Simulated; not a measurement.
# Lu2ScN3: a trial structure relaxed

The task: take a trial cell of Lu2ScN3 to zero force and stress.

Program: an electronic-structure code. Level of theory: DFT PBE, scalar-relativistic, plane waves, PAW. These are calculated values, not measurements.

1 further run of the same task is left out (it didn't finish).

## 1. The structure to begin with

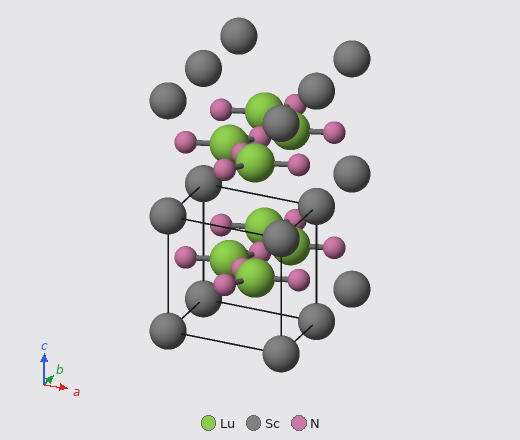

The starting structure, seen slightly off an axis (lutetium green, scandium grey, nitrogen pink). 1×2×2 cells are drawn. Atoms on the faces are drawn again on the opposite ones.

Structure file:

```
Lu Sc N
1.0
     5.53981    0.00000    0.00000
    -2.76990    4.79761    0.00000
     0.00000    0.00000    4.21187
Lu Sc N
2 1 3
Direct
  0.33333 0.66667 0.50000
  0.66667 0.33333 0.50000
  0.00000 0.00000 0.00000
  0.50000 0.00000 0.50000
  0.00000 0.50000 0.50000
  0.50000 0.50000 0.50000
```

The cell is invented: random cell by space group and Wyckoff sites (P6/mmm, No. 191). The dimensions are guesses.

## 2. The guess as it stands, on a coarse mesh

File input.yaml:

```yaml
crystal:
  lattice:
    - [5.53980808, 0.0, 0.0]
    - [-2.76990404, 4.79761453, 0.0]
    - [0.0, 0.0, 4.21187224]
  atoms:
    - { symbol: Lu, position: [0.33333333, 0.66666667, 0.5] }
    - { symbol: Lu, position: [0.66666667, 0.33333333, 0.5] }
    - { symbol: Sc, position: [0.0, 0.0, 0.0] }
    - { symbol: "N", position: [0.5, 0.0, 0.5] }
    - { symbol: "N", position: [0.0, 0.5, 0.5] }
    - { symbol: "N", position: [0.5, 0.5, 0.5] }
basis:
  ecutwfc: 420
kpoints:
  mp_grid: { grid: [6, 6, 4] }
hamiltonian:
  xc: pbe
scf:
  occupations: { method: gaussian, width: 0.1 }
  lower_state_search: "off"
output:
  forces: true
  stress: true
  eigenvalues: true
```

The run is started by

```sh
$ dft run input.yaml --threads 1 --pin off --max-ram 2560MiB --backend cpu --events-out ev --progress --plain --runs-dir out
```

The program printed (excerpt; [...] marks lines left out):

```text
Warning: RAYON_NUM_THREADS=1 ignored (pool sized by the plan → 1); use --threads N
[...]
Pseudopotentials: kind: paw
Pseudopotential: Lu, paw, valence charge 25, recommended cutoff 420 eV (normal), Lu.paw
Pseudopotential: Sc, paw, valence charge 11, recommended cutoff 420 eV (normal), Sc.paw
Pseudopotential: N, paw, valence charge 5, recommended cutoff 420 eV (normal), N.paw
Functional definition: PBE
[...]
Crystal: 6 atoms, lattice volume = 111.943 Å³
Basis set: ecut = 420 eV, 2199 PW (Γ), exchange–correlation on 80×80×60 points (8 copies of the dense FFT grid, shifted against one another)
Bands: 46, of which v1, the nominal top of the filled ones, is band 38 counted from 1 (37 counted from 0)
Symmetry: 24 space group operations
[...]
SCF converged after 12 iterations
Free energy (F): -32729.289948 eV
[...]
E sigma→0 (E₀):  -32729.271659 eV
Entropy (-TS):   -0.036577 eV (-6.096 meV/atom)
Fermi energy:    10.470566 eV
[...]
--- Forces (eV/Å), atoms counted from 1 ---
  atom   1  Lu    -0.00000000    -0.00000000     0.00000000
  atom   2  Lu     0.00000000     0.00000000    -0.00000000
  atom   3  Sc     0.00000000     0.00000000    -0.00000000
  atom   4  N      0.00000000     0.00000000     0.00000000
  atom   5  N      0.00000000     0.00000000    -0.00000000
  atom   6  N     -0.00000000     0.00000000     0.00000000
[...]
--- Stress (GPa, compression-positive) ---
      120.109661       0.000000      -0.000000
        0.000000     120.109661       0.000000
       -0.000000       0.000000      -3.282074
  P = ⅓ Tr σ = 78.9791 GPa (789.791 kbar)
--- Band table (eV; the first three rows and the last of 21) ---
[...]
```

Run time: 12 s. Hardware: 1 thread of Arm Neoverse V1, shared host; peak memory 0.42 GiB.

The probe gives pressure 79.0 GPa, largest force 0.00 eV/Å, gap on this mesh none (metal). A guess like this is first relaxed loosely on the coarse mesh.

[end of part 1 of 4]
